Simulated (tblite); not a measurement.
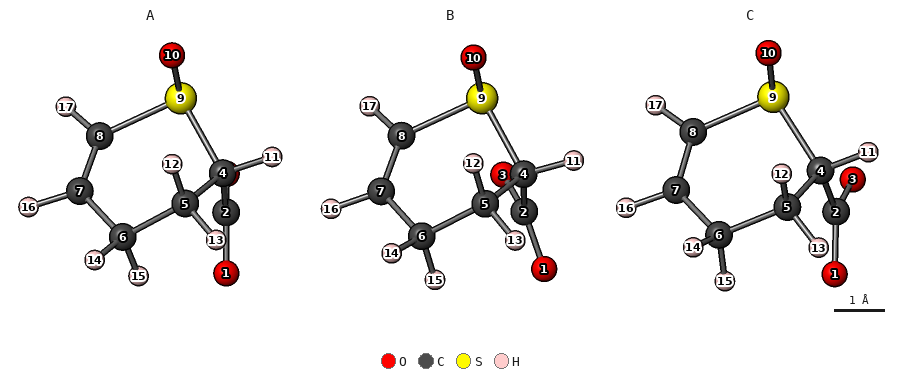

3 geometries from one relaxation of C6H7O3S (charge −1), in shuffled order. The picture is a ball-and-stick view, seen at a tilt.

These are results of GFN2-xTB geometry optimisation, gas phase (tblite), not measurements. 

**Order the frames from highest to lowest energy.**

C, A, B. They are steps 0, 24, 64, at +38.4 kJ/mol, +7.19 kJ/mol relative to the last. The energy falls by 38.4 kJ/mol in 64 geometry steps. The atom that moves furthest after the best rigid fit is O3 (1.01 Å). Largest moves by element: O 1.01 Å, H 0.33 Å, C 0.24 Å, S 0.18 Å. Some distances before and after: O3–S9 2.968 → 2.357 Å, O1–C2 1.272 → 1.229 Å, C8–S9 1.775 → 1.807 Å, C2–C4 1.537 → 1.564 Å. Bond angles that change, for instance: C2–C4–S9 111.4° → 98.4°, S9–C8–H17 119.1° → 112.0°, O3–C2–C4 116.0° → 110.3°. Groups turn about C2–C4 by about 35°. The run took 0.53 s on 1 thread of Arm Neoverse V1, on a shared host.
